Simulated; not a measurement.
The radium ion Ra⁵⁺; electrons: [Xe] 4f14 5d10 6s2 6p3 (open shells shared over both j by 2j + 1). Method: Dirac Kohn-Sham, BLYP, spin-unpolarised, spherical densities, finite nucleus; computed with the in-house radial solver.

```
Z 88
configuration [Hg] 6p1 6p2
relativity Dirac
functional b88,lyp
spin unpolarised
j_filling energy
nucleus finite rms 5.7211 fm
c 137.035999084
```

Wanted: the number of electrons inside radius r (solid) and the radial density 4πr²ρ (dashed).

The count levels off at 83 electrons. Half of them lie within 0.330 bohr, 90 % within 1.14 bohr and 99 % within 2.33 bohr. The radial density has minima at 0.0192, 0.0791 and 0.224 bohr, where the count stands at 2.0, 10.9 and 30.1; these part the shells that the density resolves.

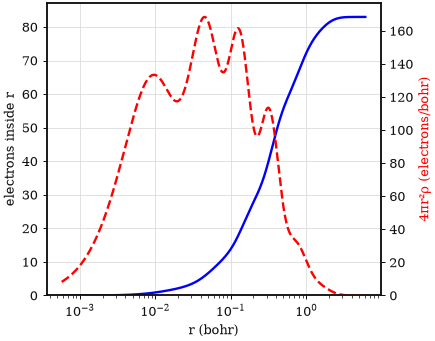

Time and hardware: the run behind this took 0.13 s (wall time) on one thread (processor not recorded).
